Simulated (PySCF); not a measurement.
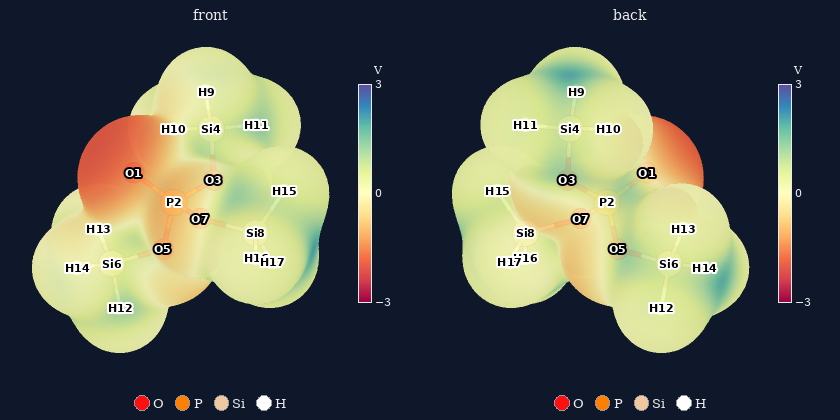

Figure. H9O4PSi3. The electrostatic potential painted on the density surface at 0.002 e/bohr³, seen from the front and from behind; the colour scale runs from red (negative) to blue (positive).

Geometry: PBE0-D3(BJ)/def2-SVP.

Theory: PBE0/pcSseg-1, SCF density, gas phase, non-relativistic (PySCF).

Input

```
{"job": {"kind": "nmr", "xc": "PBE0", "basis": "pcSseg-1"}, "charge": 0, "multiplicity": 1}
O     -0.071950    -1.979751     0.170987
P     -0.053765    -0.564684    -0.248132
O      0.895753     0.380730     0.635021
Si     1.739378    -0.080858     2.035535
O     -1.475441     0.162010    -0.177305
Si    -2.893707    -0.516223     0.464894
O      0.439483    -0.266648    -1.726597
Si     1.187409     1.081984    -2.420566
H      2.722251    -1.147148     1.707768
H      0.775026    -0.540161     3.071019
H      2.433574     1.156586     2.478180
H     -3.901117     0.573422     0.380886
H     -2.665815    -0.907690     1.882403
H     -3.314719    -1.685110    -0.351455
H      2.631955     1.081102    -2.061564
H      1.013207     0.927483    -3.887475
H      0.528952     2.324759    -1.933420
```

Run with:

```sh
OMP_NUM_THREADS=1 python cluster_run.py task.json out
```

**Which sites attract a positive test charge, and which a negative one?**

A positive charge is drawn to the negative regions and a negative charge to the positive ones. The most negative region (about −2.0 V) lies over O1, the most positive (about +1.9 V) over Si4, Si6 and Si8. O1 is a likely acceptor of a hydrogen bond.

**How polar is the molecule by this calculation?**

Its dipole moment is 2.59 D.

Timing: the PBE0/pcSseg-1 NMR shielding run behind this (17 atoms in its input) took 56 s (wall time) on one thread of Arm Neoverse V1, with a peak memory of 1.1 GiB. The host was shared with other jobs.
